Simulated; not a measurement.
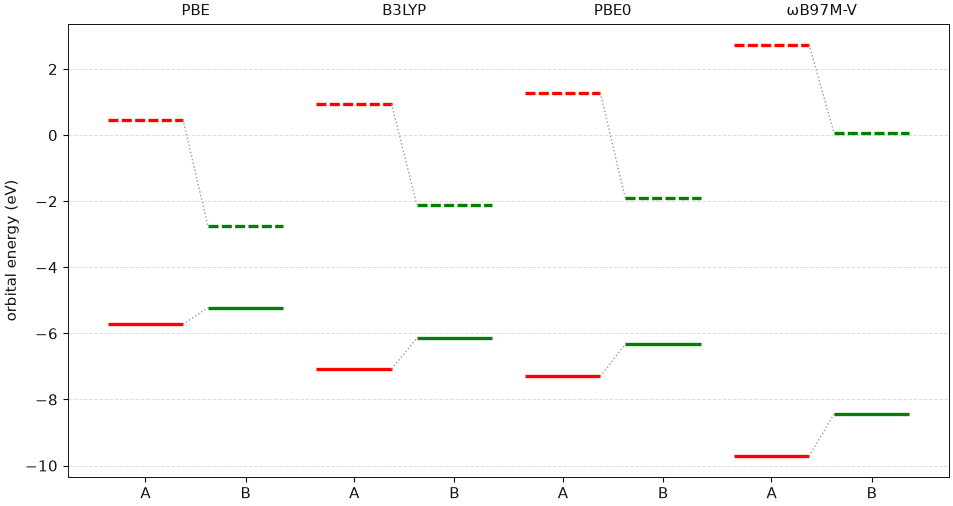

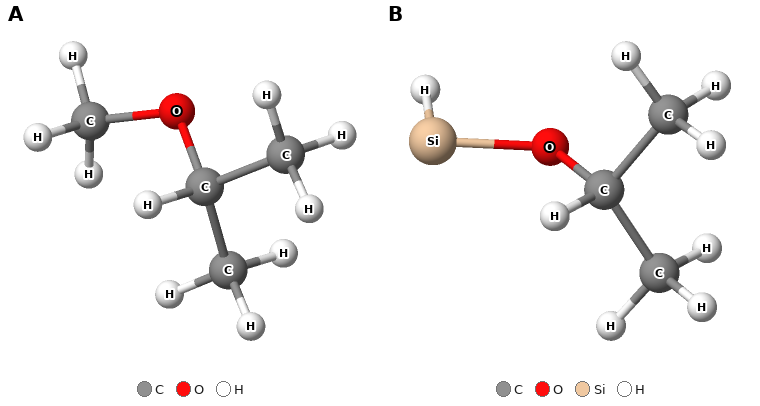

One change: A, C₄H₁₀O (SMILES COC(C)C), becomes B, C₃H₈OSi (SMILES CC(C)O[SiH]). CH₃ on O is replaced by SiH. HOMO (solid) and LUMO (dashed) computed in def2-TZVPP at PBE0-D4/def2-TZVP geometries, both minima by their frequencies, gas phase. Empty levels above zero depend strongly on the basis.

What does the change do to HOMO and LUMO?

Answer. PBE: the HOMO rises by 0.51 eV, the LUMO falls by 3.22 eV, and the separation goes from 6.20 to 2.47 eV. B3LYP: the HOMO rises by 0.92 eV, the LUMO falls by 3.04 eV, and the separation goes from 8.02 to 4.05 eV. PBE0: the HOMO rises by 0.98 eV, the LUMO falls by 3.20 eV, and the separation goes from 8.58 to 4.41 eV. ωB97M-V: the HOMO rises by 1.28 eV, the LUMO falls by 2.68 eV, and the separation goes from 12.45 to 8.50 eV.

Do the functionals agree on the effect?

Answer. They agree on the direction for both levels; the HOMO shift lies between 0.51 and 1.28 eV and the LUMO shift between −3.22 and −2.68 eV, while the separations themselves differ by up to 6.3 eV between functionals.

Known limits of this run: one conformer of each flexible molecule.
